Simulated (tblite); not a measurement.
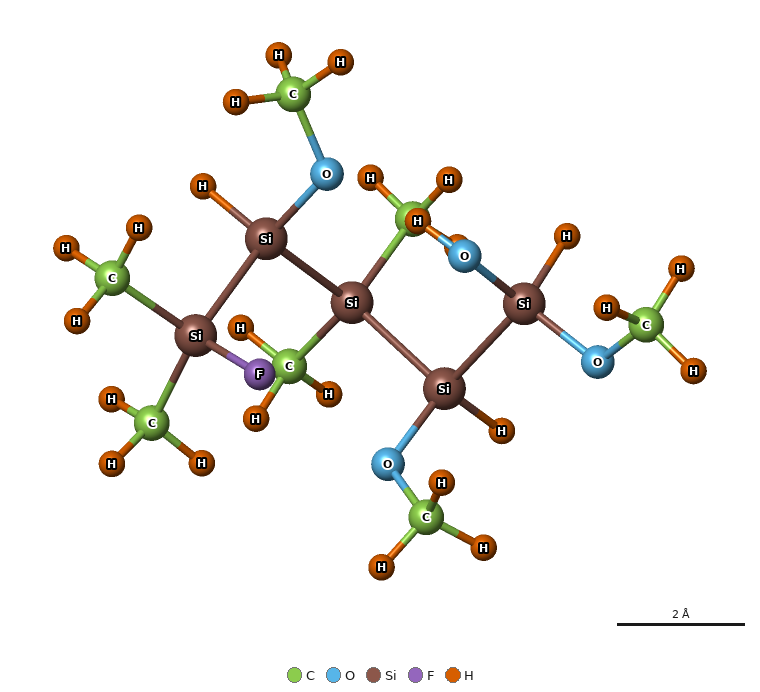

Fig. 1: The starting structure (ball-and-stick view, seen at a tilt).

**Run report: C7H25FO4Si5, geometry relaxation (part 1 of 2)**

The run: geometry relaxation of C7H25FO4Si5, SMILES CO[Si@H]([Si@@H](O)OC)[Si](C)(C)[Si@H](OC)[Si](C)(C)F. Method and program: GFN2-xTB geometry optimisation, gas phase (tblite 0.8.0).

The run did not end well.

### The input
```
{"job": {"xc": "GFN2-xTB", "basis": "xTB", "kind": "relax"}, "charge": 0, "multiplicity": 1}
C     -1.414300     3.195500    -0.528000
O     -0.723800     2.093300    -1.076600
Si    -1.505400     0.638100    -1.290500
Si    -2.715300    -0.112900     0.562400
O     -1.762100    -0.274800     1.924900
O     -3.961300     0.939400     0.891600
C     -4.717400     0.751100     2.071700
Si     0.079500    -0.949200    -1.806300
C     -0.754500    -2.586200    -2.111500
C      1.036000    -0.419000    -3.289400
Si     1.450900    -1.157000     0.017400
O      0.536200    -1.798700     1.271400
C      1.141400    -2.750000     2.142400
Si     2.412400     0.858900     0.648400
C      3.759400     0.499400     1.867500
C      3.041300     1.788600    -0.799400
F      1.329100     1.777700     1.411500
H     -2.338800     3.405400    -1.092200
H     -0.773300     4.079200    -0.590700
H     -1.650600     3.040800     0.537200
H     -2.425100     0.792300    -2.460700
H     -3.292200    -1.448800     0.271100
H     -0.978400    -0.851800     1.849000
H     -5.198000    -0.247500     2.089800
H     -4.102500     0.893400     2.975200
H     -5.522100     1.499500     2.098600
H     -1.309200    -2.925600    -1.232300
H     -0.028300    -3.354800    -2.365300
H     -1.467300    -2.514000    -2.945400
H      0.403200    -0.367600    -4.173800
H      1.855900    -1.120400    -3.514100
H      1.485800     0.572700    -3.157200
H      2.526100    -2.127000    -0.320900
H      2.015100    -2.327300     2.660800
H      0.410600    -3.040000     2.881800
H      1.441200    -3.646800     1.576300
H      3.372900    -0.018500     2.747400
H      4.247400     1.418900     2.197000
H      4.536500    -0.152200     1.422900
H      2.221800     2.137500    -1.451400
H      3.603800     2.670400    -0.488600
H      3.726600     1.164200    -1.410800
```

The first line tells a small driver script what to run in tblite; the rest is the geometry in Å.

Launch command:
```bash
OMP_NUM_THREADS=1 python <driver script> task.json out
```

### The program's output
```
step      E/eV     max force
  0   -1566.33358    1.852
  1   -1566.57585    0.831
  2   -1566.65894    0.591
  3   -1566.70355    0.364
  4   -1566.73223    0.303
  5   -1566.75565    0.345
  6   -1566.78018    0.362
  7   -1566.80724    0.404
  8   -1566.83314    0.294
  9   -1566.85472    0.244
 10   -1566.87405    0.273
 11   -1566.88996    0.279
 12   -1566.90245    0.229
 13   -1566.91326    0.157
 14   -1566.92204    0.134
 15   -1566.92975    0.183
 16   -1566.93845    0.215
 17   -1566.94884    0.174
 18   -1566.96105    0.225
 19   -1566.97358    0.222
 20   -1566.98378    0.180
 21   -1566.99168    0.180
 22   -1566.99850    0.155
 23   -1567.00481    0.198
 24   -1567.01134    0.214
 25   -1567.01775    0.161
 26   -1567.02310    0.110
 27   -1567.02734    0.108
 28   -1567.03101    0.121
 29   -1567.03445    0.118
 30   -1567.03781    0.121
 31   -1567.04096    0.100
 32   -1567.04376    0.103
 33   -1567.04629    0.101
 34   -1567.04869    0.094
 35   -1567.05098    0.100
 36   -1567.05303    0.098
 37   -1567.05481    0.097
 38   -1567.05648    0.070
 39   -1567.05820    0.083
 40   -1567.05998    0.102
 41   -1567.06178    0.132
 42   -1567.06350    0.116
 43   -1567.06505    0.074
 44   -1567.06649    0.076
 45   -1567.06793    0.090
 46   -1567.06950    0.118
 47   -1567.07128    0.119
 48   -1567.07320    0.093
 49   -1567.07498    0.082
 50   -1567.07642    0.086
 51   -1567.07754    0.076
 52   -1567.07856    0.061
 53   -1567.07962    0.076
 54   -1567.08077    0.081
 55   -1567.08194    0.066
 56   -1567.08309    0.083
 57   -1567.08429    0.084
 58   -1567.08562    0.077
 59   -1567.08699    0.084
 60   -1567.08825    0.079
 61   -1567.08939    0.057
 62   -1567.09054    0.056
 63   -1567.09178    0.058
 64   -1567.09300    0.066
 65   -1567.09410    0.071
 66   -1567.09519    0.072
 67   -1567.09653    0.083
 68   -1567.09822    0.084
 69   -1567.10005    0.097
 70   -1567.10185    0.102
 71   -1567.10342    0.108
 72   -1567.10527    0.108
 73   -1567.10704    0.088
 74   -1567.10907    0.063
 75   -1567.10980    0.059
 76   -1567.11144    0.059
 77   -1567.11272    0.080
 78   -1567.11427    0.071
 79   -1567.11561    0.070
 80   -1567.11679    0.059
 81   -1567.11756    0.089
 82   -1567.11847    0.060
 83   -1567.11921    0.038
 84   -1567.11921    0.038
 85   -1567.11950    0.036
 86   -1567.12034    0.048
 87   -1567.12076    0.053
 88   -1567.12185    0.048
 89   -1567.12256    0.041
 90   -1567.12319    0.036
 91   -1567.12371    0.043
 92   -1567.12431    0.047
 93   -1567.12492    0.051
 94   -1567.12552    0.046
 95   -1567.12619    0.048
 96   -1567.12700    0.055
 97   -1567.12784    0.055
 98   -1567.12849    0.044
 99   -1567.12895    0.035
100   -1567.12939    0.037
101   -1567.12987    0.048
102   -1567.13032    0.049
103   -1567.13069    0.033
104   -1567.13100    0.031
105   -1567.13138    0.033
106   -1567.13181    0.036
107   -1567.13221    0.034
108   -1567.13252    0.027
109   -1567.13278    0.030
110   -1567.13306    0.034
111   -1567.13335    0.039
112   -1567.13361    0.031
113   -1567.13382    0.030
114   -1567.13403    0.029
115   -1567.13426    0.033
116   -1567.13453    0.038
117   -1567.13485    0.037
118   -1567.13527    0.039
119   -1567.13575    0.048
120   -1567.13623    0.054
121   -1567.13664    0.048
122   -1567.13700    0.051
123   -1567.13733    0.041
124   -1567.13767    0.036
125   -1567.13799    0.038
126   -1567.13828    0.045
127   -1567.13857    0.043
128   -1567.13887    0.032
129   -1567.13920    0.040
130   -1567.13957    0.037
131   -1567.13997    0.050
132   -1567.14038    0.050
133   -1567.14078    0.038
134   -1567.14119    0.044
135   -1567.14163    0.046
136   -1567.14206    0.045
137   -1567.14244    0.038
138   -1567.14278    0.035
139   -1567.14313    0.045
140   -1567.14348    0.056
141   -1567.14390    0.055
142   -1567.14445    0.048
143   -1567.14479    0.037
144   -1567.14516    0.034
145   -1567.14552    0.040
146   -1567.14594    0.053
147   -1567.14641    0.049
148   -1567.14686    0.037
149   -1567.14722    0.034
150   -1567.14751    0.038
151   -1567.14781    0.042
152   -1567.14813    0.030
153   -1567.14839    0.029
154   -1567.14862    0.030
155   -1567.14893    0.042
156   -1567.14933    0.044
157   -1567.14976    0.039
158   -1567.15014    0.038
159   -1567.15050    0.035
160   -1567.15092    0.042
161   -1567.15139    0.043
162   -1567.15181    0.035
163   -1567.15211    0.032
164   -1567.15232    0.039
165   -1567.15262    0.044
166   -1567.15297    0.039
167   -1567.15349    0.034
168   -1567.15370    0.039
169   -1567.15404    0.034
170   -1567.15429    0.029
171   -1567.15453    0.024
172   -1567.15470    0.025
173   -1567.15490    0.025
174   -1567.15508    0.025
175   -1567.15524    0.025
176   -1567.15538    0.024
177   -1567.15552    0.022
178   -1567.15569    0.025
179   -1567.15591    0.033
180   -1567.15617    0.034
181   -1567.15646    0.038
182   -1567.15677    0.026
183   -1567.15704    0.033
184   -1567.15723    0.029
185   -1567.15736    0.019
186   -1567.15748    0.019
187   -1567.15760    0.023
188   -1567.15773    0.028
189   -1567.15782    0.020
190   -1567.15790    0.014
191   -1567.15799    0.021
192   -1567.15811    0.026
193   -1567.15826    0.030
194   -1567.15844    0.025
195   -1567.15866    0.024
196   -1567.15888    0.030
197   -1567.15908    0.036
198   -1567.15926    0.030
199   -1567.15941    0.024
200   -1567.15957    0.025
201   -1567.15977    0.038
202   -1567.15998    0.039
203   -1567.16019    0.030
204   -1567.16042    0.029
205   -1567.16064    0.028
206   -1567.16081    0.030
207   -1567.16092    0.023
208   -1567.16102    0.018
209   -1567.16111    0.019
210   -1567.16121    0.016
211   -1567.16131    0.016
212   -1567.16139    0.018
213   -1567.16149    0.020
214   -1567.16158    0.016
215   -1567.16164    0.013
216   -1567.16169    0.013
217   -1567.16173    0.014
218   -1567.16177    0.013
219   -1567.16181    0.010
220   -1567.16185    0.010
221   -1567.16188    0.011
222   -1567.16191    0.011
223   -1567.16195    0.012
224   -1567.16200    0.011
225   -1567.16204    0.014
226   -1567.16208    0.016
227   -1567.16213    0.016
228   -1567.16219    0.014
229   -1567.16224    0.012
230   -1567.16228    0.015
231   -1567.16234    0.017
232   -1567.16240    0.017
233   -1567.16247    0.016
234   -1567.16252    0.010
235   -1567.16256    0.013
236   -1567.16261    0.015
237   -1567.16266    0.017
238   -1567.16272    0.015
239   -1567.16278    0.012
240   -1567.16282    0.012
241   -1567.16285    0.014
242   -1567.16289    0.012
243   -1567.16294    0.011
244   -1567.16297    0.010
245   -1567.16300    0.011
246   -1567.16303    0.010
247   -1567.16306    0.008
248   -1567.16309    0.008
249   -1567.16312    0.010
250   -1567.16315    0.012
251   -1567.16318    0.014
252   -1567.16320    0.015
253   -1567.16323    0.012
254   -1567.16326    0.012
255   -1567.16329    0.012
256   -1567.16332    0.011
257   -1567.16335    0.013
258   -1567.16339    0.014
259   -1567.16342    0.010
260   -1567.16344    0.010
261   -1567.16346    0.008
262   -1567.16348    0.011
263   -1567.16350    0.013
264   -1567.16353    0.012
265   -1567.16355    0.011
266   -1567.16357    0.011
267   -1567.16360    0.011
268   -1567.16363    0.009
269   -1567.16365    0.009
270   -1567.16367    0.009
271   -1567.16370    0.011
272   -1567.16373    0.010
273   -1567.16376    0.011
274   -1567.16378    0.011
275   -1567.16381    0.013
276   -1567.16385    0.013
277   -1567.16388    0.014
278   -1567.16392    0.012
279   -1567.16397    0.011
280   -1567.16401    0.014
281   -1567.16406    0.013
282   -1567.16410    0.014
283   -1567.16416    0.014
284   -1567.16421    0.020
285   -1567.16429    0.023
286   -1567.16440    0.023
287   -1567.16450    0.028
288   -1567.16456    0.044
289   -1567.16475    0.017
290   -1567.16487    0.016
291   -1567.16508    0.026
292   -1567.16523    0.034
293   -1567.16560    0.041
294   -1567.16602    0.057
295   -1567.16596    0.118
296   -1567.16673    0.062
297   -1567.16711    0.034
298   -1567.16756    0.063
299   -1567.16794    0.061
300   -1567.16843    0.056
301   -1567.16881    0.033
302   -1567.16916    0.031
303   -1567.16941    0.033
304   -1567.16946    0.149
305   -1567.16986    0.042
306   -1567.17011    0.031
307   -1567.17042    0.053
308   -1567.17066    0.045
309   -1567.17095    0.027
310   -1567.17123    0.033
311   -1567.17158    0.035
312   -1567.17195    0.046
313   -1567.17235    0.042
314   -1567.17271    0.035
315   -1567.17299    0.055
316   -1567.17331    0.032
317   -1567.17364    0.031
318   -1567.17391    0.028
319   -1567.17411    0.026
320   -1567.17428    0.033
321   -1567.17444    0.035
322   -1567.17462    0.031
323   -1567.17479    0.032
324   -1567.17494    0.030
325   -1567.17507    0.022
326   -1567.17522    0.022
327   -1567.17538    0.023
328   -1567.17555    0.034
329   -1567.17572    0.035
330   -1567.17592    0.031
331   -1567.17615    0.036
332   -1567.17643    0.042
333   -1567.17672    0.048
334   -1567.17700    0.039
335   -1567.17724    0.028
336   -1567.17747    0.028
337   -1567.17769    0.029
338   -1567.17790    0.035
339   -1567.17810    0.028
340   -1567.17828    0.024
341   -1567.17845    0.037
342   -1567.17861    0.028
343   -1567.17879    0.025
344   -1567.17905    0.039
345   -1567.17932    0.047
346   -1567.17965    0.043
347   -1567.18000    0.042
348   -1567.18037    0.042
349   -1567.18076    0.051
350   -1567.18115    0.049
351   -1567.18149    0.043
352   -1567.18177    0.030
353   -1567.18202    0.025
354   -1567.18229    0.029
355   -1567.18257    0.042
356   -1567.18285    0.049
357   -1567.18313    0.040
358   -1567.18340    0.026
359   -1567.18369    0.039
360   -1567.18397    0.040
361   -1567.18425    0.039
362   -1567.18456    0.039
363   -1567.18499    0.036
364   -1567.18522    0.041
365   -1567.18550    0.035
366   -1567.18570    0.028
367   -1567.18592    0.029
368   -1567.18618    0.035
369   -1567.18652    0.036
370   -1567.18680    0.035
371   -1567.18707    0.035
```

Time and hardware: the GFN2-xTB geometry optimisation behind this (42 atoms in its input) lasted 17 s of wall time on one thread of Arm Neoverse V2. The host was shared with other jobs.
